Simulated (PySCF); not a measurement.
# C$_{4}$H$_{9}$N$_{3}$OSi$_{2}$ (SMILES C[SiH2]c1ncnnc1O[SiH3]): what the fields show

Input

```
{"job": {"kind": "nmr", "xc": "PBE0", "basis": "pcSseg-1"}, "charge": 0, "multiplicity": 1}
C     -2.765946    -0.596626     1.734397
Si    -1.055228    -1.060242     1.072508
C     -0.429841     0.389846     0.029286
N     -1.130602     1.490613    -0.150766
C     -0.570550     2.436039    -0.908548
N      0.604201     2.366909    -1.485449
N      1.322938     1.283126    -1.323227
C      0.838530     0.301130    -0.586257
O      1.561154    -0.787900    -0.423982
Si     3.062173    -0.978228    -1.109051
H     -3.462051    -0.403634     0.922753
H     -2.721359     0.302287     2.343075
H     -3.176828    -1.394478     2.345344
H     -0.076342    -1.262539     2.146195
H     -1.096857    -2.230945     0.189242
H     -1.137655     3.343173    -1.062801
H      2.941859    -0.923643    -2.560504
H      3.320720    -2.312663    -0.584009
H      3.961883     0.047025    -0.595668
```

Launched as:

```sh
OMP_NUM_THREADS=1 python probes_run.py task.json out
```

Geometry: GFN2-xTB.

Theory: PBE0/pcSseg-1, SCF density, gas phase, non-relativistic (PySCF).

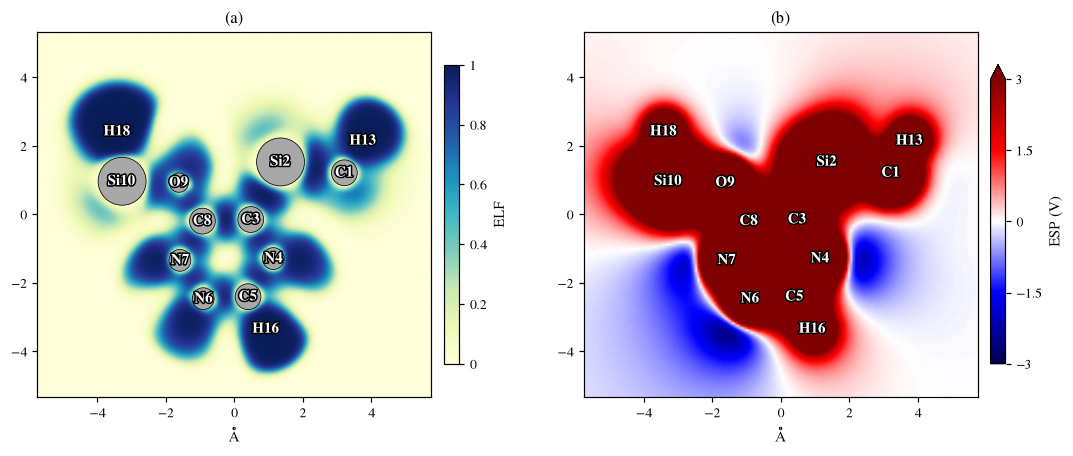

Figure 1. (a) ELF; (b) molecular electrostatic potential on the plane of atoms O9, Si10 and H18. Grey discs cover the atomic cores in the ELF map.

What does the map show?

- The plane passes through C, Si, N, O and H nuclei.
- N–N (1.31 Å): the ELF peaks at about 0.90 between the atoms; localised, covalent bonding.
- C–N (1.31 Å): the ELF peaks at about 0.90 between the atoms, as expected for localised, covalent bonding.
- C–O (1.32 Å): the ELF peaks at about 0.90 between the atoms: a shared but strongly polarised pair.
- C–C (1.41 Å): the ELF peaks at about 0.95 between the atoms, as expected for a covalent bond.
- Si–O (1.66 Å): the ELF peaks at about 0.90 between the atoms, as expected for a polar covalent bond.
- The ELF also peaks beside N6, N7, N4 and O9, away from the bonds: lone-pair regions.
- In this plane, outside the dense part of the molecule, the potential is most negative (−2.5 V) near N6.

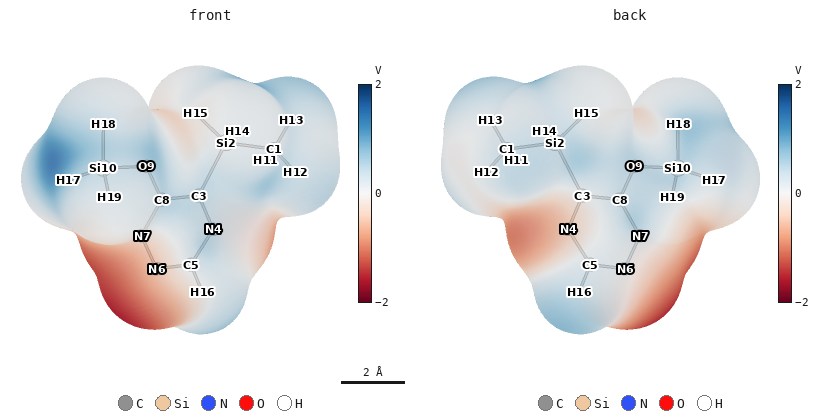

Figure 2. The electrostatic potential painted on the density surface at 0.001 e/bohr³, seen from the front and from behind; red is negative and blue positive.

Where is the surface potential most negative and most positive?

The most negative region (about −1.5 V) lies over N6, the most positive (about +1.3 V) over Si10. N6 is a likely acceptor of a hydrogen bond.

What dipole moment does the calculation give?

Its dipole moment is 2.03 D.

Time and hardware: the PBE0/pcSseg-1 NMR shielding run behind this (19 atoms in its input) took 2.1 min (wall time) on one thread of Arm Neoverse N1, with a peak memory of 1 GiB. The host was shared, so the time is rough.
